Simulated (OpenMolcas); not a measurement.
Ac²⁺: multiconfigurational calculation

- system: Ac²⁺.
- method: state-averaged RASSCF, active space 1 electron in the shells 5f 6d; RAS3 6d with at most 1 electron, basis ANO-RCC-VDZP, DKH2 scalar Hamiltonian, spin-orbit coupling by RASSI with atomic mean-field integrals (OpenMolcas)

### Input
```
&GATEWAY
Coord
1

Ac 0.0 0.0 0.0
Basis=ANO-RCC-VDZP
Group=XYZ
NoMove
AngMom=0.0 0.0 0.0
AMFI
&SEWARD
&RASSCF
FileOrb=start.orb
Symmetry=1
Spin=2
nActEl=1 0 1
Inactive=21 22
Ras2=0 7
Ras3=5 0
CIRoot=5 5 1
SDav=5
CIMx=300
Iter=120 100
PrWF=0.3
OrbListing=Nothing
MaxOrb=0
Thrs=2.0e-7 1.0e-1 5.0e-4
Atom
>>> COPY $Project.JobIph JOB001
&RASSCF
FileOrb=start.orb
Symmetry=2
Spin=2
nActEl=1 0 1
Inactive=21 22
Ras2=0 7
Ras3=5 0
CIRoot=7 7 1
SDav=7
CIMx=300
Iter=120 100
PrWF=0.3
OrbListing=Nothing
MaxOrb=0
Thrs=2.0e-7 1.0e-1 5.0e-4
Atom
>>> COPY $Project.JobIph JOB002
&RASSI
NrOfJobIphs=2 5 7
1 2 3 4 5
1 2 3 4 5 6 7
IphNames
JOB001
JOB002
EJob
SpinOrbit
DIPRint=1.0
SOCoupling=1000.0
Subsets=2
MEES
Property=10
'ANGMOM' 1 'ANGMOM' 2 'ANGMOM' 3 'MLTPL  1' 1 'MLTPL  1' 2 'MLTPL  1' 3
'AMFI' 1 'AMFI' 2 'AMFI' 3 'MLTPL  2' 6
SOProperty=3
'ANGMOM' 1 'ANGMOM' 2 'ANGMOM' 3
```

The file start.orb holds starting orbitals from an earlier step. A driver script formed the levels outside the program, from RASSI's spin-orbit matrix and the active-space energies, averaged over the components of each term or state.

Hardware: 1 CPU thread, shared host.

### The program's output (extracts)
```
--- SEWARD ---
Basis set label: AC.ANO-RCC...8S7P5D3F1G.

      Electronic valence basis set:
      ------------------
      Associated Effective Charge  89.000000 au
      Associated Actual Charge     89.000000 au
      Nuclear Model: Point charge

      Shell  nPrim  nBasis  Cartesian Spherical Contaminant
         s      27       8        X
         p      24       7        X
         d      18       5                 X
         f      14       3                 X
         g       6       1                 X
                  Relativistic Douglas-Kroll-Hess integrals:
                    - DKH order of Hamiltonian: 2
                    - DKH order of Properties : 0
                  Atomic mean-field integrals
--- RASSCF ---
Wave function specifications:
      -----------------------------

      Number of closed shell electrons          86
      Number of electrons in active shells       1
      Max number of holes in RAS1 space          0
      Max nr of electrons in RAS3 space          1
      Number of inactive orbitals               43
      Number of active orbitals                 12
      Number of secondary orbitals              29
      Spin quantum number                      0.5
      State symmetry                             1
Orbital specifications:
      -----------------------

      Symmetry species                           1   2
                                                ag  au
      Frozen orbitals                            0   0
      Inactive orbitals                         21  22
      Active orbitals                            5   7
      RAS1 orbitals                              0   0
      RAS2 orbitals                              0   7
      RAS3 orbitals                              5   0
      Secondary orbitals                        16  13
      Deleted orbitals                           0   0
      Number of basis functions                 42  42
      Number of CSFs                             5
      Number of root(s) required                 5
      Iter CI   SX   CI       RASSCF       Energy    max ROT     max BLB   max BLB  Level Ln srch  Step   QN
          iter iter root      energy       change     param      element    value   shift minimum  type update
 Nr of preliminary CI iterations:   1
 ###############################################################################
 ###############################################################################
 ###                                                                         ###
 ###                                                                         ###
 ###    WARNING: Problems in orbital optimization.                           ###
 ###                                                                         ###
 ###                                                                         ###
 ###############################################################################
 ###############################################################################
  Warning: In symmetry  2, orbital p=  23 has diagonal density matrix element D(p,p) close to zero. D(p,p)=  0.000000E+00
  Warning: In symmetry  2, orbital p=  24 has diagonal density matrix element D(p,p) close to zero. D(p,p)=  0.000000E+00
        ...
  Warning: In symmetry  2, orbital p=  27 has diagonal density matrix element D(p,p) close to zero. D(p,p)=  0.000000E+00
  Warning: In symmetry  2, orbital p=  28 has diagonal density matrix element D(p,p) close to zero. D(p,p)=  0.000000E+00
  Warning: In symmetry  2, orbital p=  29 has diagonal density matrix element D(p,p) close to zero. D(p,p)=  0.000000E+00
        8   1    3    0  -677.25330636   -5.89E-08   2.96E-05   21  34 2 -4.04E-05   0.50   1.00    QN   YES
      Convergence after  8 iterations
        9   1    3    0  -677.25330636   -3.66E-09   2.96E-05   21  34 2 -1.29E-05   0.50   1.00    QN   YES
      Natural orbitals and occupation numbers for root  1
      sym 1:   0.000000   1.000000  -0.000000   0.000000  -0.000000
      sym 2:   0.000000   0.000000   0.000000   0.000000   0.000000   0.000000   0.000000
      Natural orbitals and occupation numbers for root  2
      sym 1:   0.000000   0.000000   1.000000   0.000000  -0.000000
      sym 2:   0.000000   0.000000   0.000000   0.000000   0.000000   0.000000   0.000000
      Natural orbitals and occupation numbers for root  3
      sym 1:   1.000000   0.000000  -0.000000  -0.000000  -0.000000
      sym 2:   0.000000   0.000000   0.000000   0.000000   0.000000   0.000000   0.000000
::    RASSCF root number  1 Total energy: -25677.25330636
::    RASSCF root number  2 Total energy: -25677.25330636
::    RASSCF root number  3 Total energy: -25677.25330636
::    RASSCF root number  4 Total energy: -25677.25330636
::    RASSCF root number  5 Total energy: -25677.25330636
--- RASSCF ---
Wave function specifications:
      -----------------------------

      Number of closed shell electrons          86
      Number of electrons in active shells       1
      Max number of holes in RAS1 space          0
      Max nr of electrons in RAS3 space          1
      Number of inactive orbitals               43
      Number of active orbitals                 12
      Number of secondary orbitals              29
      Spin quantum number                      0.5
      State symmetry                             2
Orbital specifications:
      -----------------------

      Symmetry species                           1   2
                                                ag  au
      Frozen orbitals                            0   0
      Inactive orbitals                         21  22
      Active orbitals                            5   7
      RAS1 orbitals                              0   0
      RAS2 orbitals                              0   7
      RAS3 orbitals                              5   0
      Secondary orbitals                        16  13
      Deleted orbitals                           0   0
      Number of basis functions                 42  42
      Number of CSFs                             7
      Number of root(s) required                 7
      Iter CI   SX   CI       RASSCF       Energy    max ROT     max BLB   max BLB  Level Ln srch  Step   QN
          iter iter root      energy       change     param      element    value   shift minimum  type update
 Nr of preliminary CI iterations:   1
 ###############################################################################
 ###############################################################################
 ###                                                                         ###
 ###                                                                         ###
 ###    WARNING: Problems in orbital optimization.                           ###
 ###                                                                         ###
 ###                                                                         ###
 ###############################################################################
 ###############################################################################
  Warning: In symmetry  1, orbital p=  22 has diagonal density matrix element D(p,p) close to zero. D(p,p)=  0.000000E+00
  Warning: In symmetry  1, orbital p=  23 has diagonal density matrix element D(p,p) close to zero. D(p,p)=  0.000000E+00
        ...
  Warning: In symmetry  1, orbital p=  24 has diagonal density matrix element D(p,p) close to zero. D(p,p)=  0.000000E+00
  Warning: In symmetry  1, orbital p=  25 has diagonal density matrix element D(p,p) close to zero. D(p,p)=  0.000000E+00
  Warning: In symmetry  1, orbital p=  26 has diagonal density matrix element D(p,p) close to zero. D(p,p)=  0.000000E+00
        8   1    3    0  -677.00628133   -1.90E-07   8.11E-05   22  30 2  8.46E-05   0.50   1.28    QN   YES
      Convergence after  8 iterations
        9   1    3    0  -677.00628135   -1.59E-08   8.11E-05   22  33 2  1.08E-05   0.50   1.28    QN   YES
      Natural orbitals and occupation numbers for root  1
      sym 1:   0.000000   0.000000   0.000000   0.000000   0.000000
      sym 2:  -0.000000   0.000000   1.000000   0.000000   0.000000  -0.000000   0.000000
      Natural orbitals and occupation numbers for root  2
      sym 1:   0.000000   0.000000   0.000000   0.000000   0.000000
      sym 2:  -0.000000   0.000000   1.000000   0.000000   0.000000   0.000000   0.000000
      Natural orbitals and occupation numbers for root  3
      sym 1:   0.000000   0.000000   0.000000   0.000000   0.000000
      sym 2:   0.000000   1.000000   0.000000   0.000000  -0.000000  -0.000000   0.000000
::    RASSCF root number  1 Total energy: -25677.00628135
::    RASSCF root number  2 Total energy: -25677.00628135
::    RASSCF root number  3 Total energy: -25677.00628135
::    RASSCF root number  4 Total energy: -25677.00628135
::    RASSCF root number  5 Total energy: -25677.00628135
::    RASSCF root number  6 Total energy: -25677.00628135
::    RASSCF root number  7 Total energy: -25677.00628135
--- RASSI ---
SPIN-FREE ENERGIES:
  (Shifted by EMIN (a.u.) =     -25677.2533063628)

 SF State       Relative EMIN(au)   Rel lowest level(eV)    D:o, cm**(-1)      L_eff

     1             0.0000000000        0.0000000000              0.0000         2.0
     2             0.0000000000        0.0000000000              0.0000         2.0
     3             0.0000000000        0.0000000000              0.0000         2.0
     4             0.0000000000        0.0000000000              0.0000         2.0
     5             0.0000000000        0.0000000000              0.0000         2.0
     6             0.2470250126        6.7218930299          54215.7236         3.0
     7             0.2470250126        6.7218930299          54215.7236         3.0
     8             0.2470250126        6.7218930299          54215.7236         3.0
     9             0.2470250126        6.7218930299          54215.7236         3.0
    10             0.2470250126        6.7218930299          54215.7236         3.0
    11             0.2470250126        6.7218930299          54215.7236         3.0
    12             0.2470250126        6.7218930299          54215.7236         3.0
     Dipole printing threshold changed to   1.00000000E+00

++ Dipole transition strengths (spin-free states):
   -----------------------------------------------
     for osc. strength at least  1.00000000E+00

  ( Max oscillator strength is only   0.34655632611436510      )
--
Eigenvalues of complex Hamiltonian:
   -----------------------------------
  (Shifted by EMIN (a.u.) =     -25677.2533063628)

 SO State       Relative EMIN(au)   Rel lowest level(eV)    D:o, cm**(-1)     J-value

     1            -0.0103166801        0.0000000000              0.0000         1.1
     2            -0.0103166801        0.0000000000              0.0000         1.2
     3            -0.0103166801        0.0000000000              0.0000         1.1
     4            -0.0103166801        0.0000000000              0.0000         1.2
     5             0.0068777868        0.4678852799           3773.7493         1.7
     6             0.0068777868        0.4678852799           3773.7493         1.7
     7             0.0068777868        0.4678852799           3773.7493         1.9
     8             0.0068777868        0.4678852799           3773.7493         2.3
     9             0.0068777868        0.4678852799           3773.7493         1.9
    10             0.0068777868        0.4678852799           3773.7493         2.3
    11             0.2463430999        6.9840684093          56330.3106         1.4
    12             0.2463430999        6.9840684093          56330.3106         2.2
    13             0.2463430999        6.9840684093          56330.3106         2.2
    14             0.2463430999        6.9840684093          56330.3106         1.4
    15             0.2463430999        6.9840684093          56330.3106         2.3
    16             0.2463430999        6.9840684093          56330.3106         2.3
    17             0.2475364471        7.0165410393          56592.2200         2.0
    18             0.2475364471        7.0165410393          56592.2200         2.8
    19             0.2475364471        7.0165410393          56592.2200         2.1
    20             0.2475364471        7.0165410393          56592.2200         3.1
    21             0.2475364471        7.0165410393          56592.2200         2.7
    22             0.2475364471        7.0165410393          56592.2200         3.1
    23             0.2475364471        7.0165410393          56592.2200         3.1
    24             0.2475364471        7.0165410393          56592.2200         3.1
Weights of the five most important spin-orbit-free states for each spin-orbit state.

 SO State  Total energy (au)           Spin-free states, spin, and weights
 -------------------------------------------------------------------------------------------------------
    1        -0.010317       4 0.5  0.3797    5 0.5  0.3270    3 0.5  0.1578    1 0.5  0.0707    2 0.5  0.0648
    2        -0.010317       2 0.5  0.3518    1 0.5  0.3435    3 0.5  0.2182    5 0.5  0.0534    4 0.5  0.0330
    3        -0.010317       1 0.5  0.3433    2 0.5  0.3397    3 0.5  0.2418    5 0.5  0.0654    4 0.5  0.0098
    4        -0.010317       4 0.5  0.3775    5 0.5  0.3541    3 0.5  0.1822    2 0.5  0.0437    1 0.5  0.0425
    5         0.006878       5 0.5  0.5981    4 0.5  0.2125    3 0.5  0.1849    1 0.5  0.0029    2 0.5  0.0015
    6         0.006878       5 0.5  0.5991    3 0.5  0.2005    4 0.5  0.1986    2 0.5  0.0011    1 0.5  0.0007
    7         0.006878       3 0.5  0.3972    4 0.5  0.3938    2 0.5  0.1314    1 0.5  0.0773    5 0.5  0.0003
    8         0.006878       2 0.5  0.4998    1 0.5  0.4992    5 0.5  0.0004    4 0.5  0.0003    3 0.5  0.0003
    9         0.006878       3 0.5  0.4050    4 0.5  0.3842    2 0.5  0.1263    1 0.5  0.0834    5 0.5  0.0011
   10         0.006878       1 0.5  0.5365    2 0.5  0.4399    3 0.5  0.0120    4 0.5  0.0106    5 0.5  0.0010
   11         0.246343      12 0.5  0.3773   11 0.5  0.3140    9 0.5  0.1017   10 0.5  0.0756    8 0.5  0.0634
   12         0.246343       7 0.5  0.3718    6 0.5  0.3273    8 0.5  0.2255   12 0.5  0.0690    9 0.5  0.0026
```

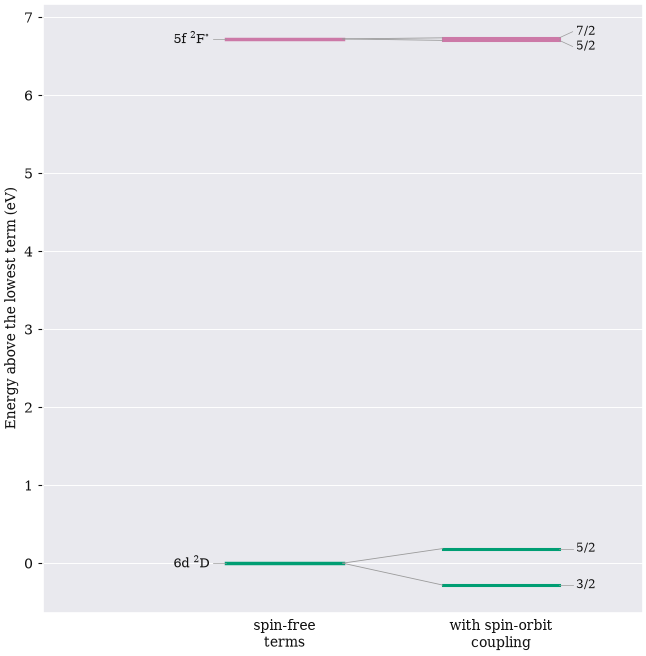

Terms of Ac²⁺ (actinium, Z = 89) without and with spin-orbit coupling; numbers at the right are J. 6d ²D (at 0) splits over 0.468 eV into J = 3/2, 5/2 from the bottom up (normal); 5f ²F° (at 6.72 eV) splits over 0.0325 eV into J = 5/2, 7/2 from the bottom up (normal). The ground level lies 0.281 eV below the lowest term.

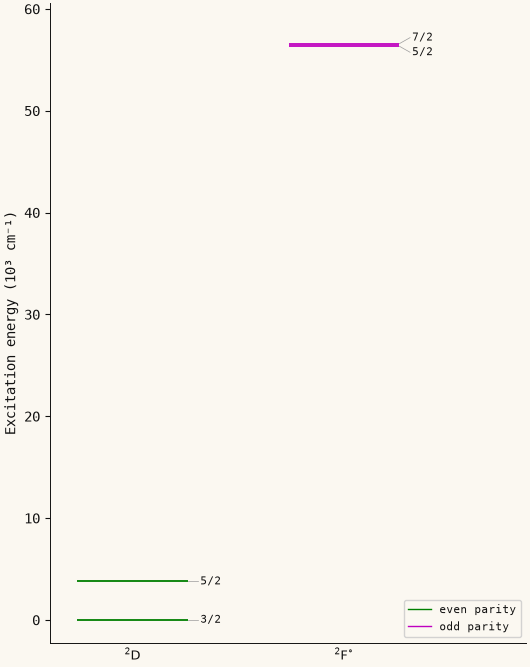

Level diagram of Ac²⁺. The lowest level is 6d ²D₃/₂. The first excited level, 6d ²D₅/₂, lies at 3,770 cm⁻¹. Among those computed, the lowest level of opposite parity, 5f ²F°₅/₂, is at 56,300 cm⁻¹. The leading LS term holds 100 % of a level on average. The ground level has g = 0.800. Spin-orbit coupling puts the ground level 2,260 cm⁻¹ below the lowest spin-free term.

```tsv
Configuration	Level	E (cm⁻¹)	LS purity (%)
6d	²D₃/₂	0	100
6d	²D₅/₂	3,774	100
5f	²F°₅/₂	56,330	100
5f	²F°₇/₂	56,590	100
```

### Summary

| quantity | value |
| --- | --- |
| outcome | converged |
| lowest level | 6d ²D₃/₂ |
| first excited level | 6d ²D₅/₂, 3,774 cm⁻¹ |
| energy of the lowest spin-free term | −25677.25331 hartree |
| energy of the lowest spin-orbit level | −25677.26362 hartree |
| largest spread among components of a term | 0.0 cm⁻¹ |
| wall time | 2.7 s |

### Notes

To bear in mind: without dynamic correlation f to d energies can be off by 10,000 cm⁻¹ or more; listed ground configuration lies outside the active space; only configurations of the active space are included.
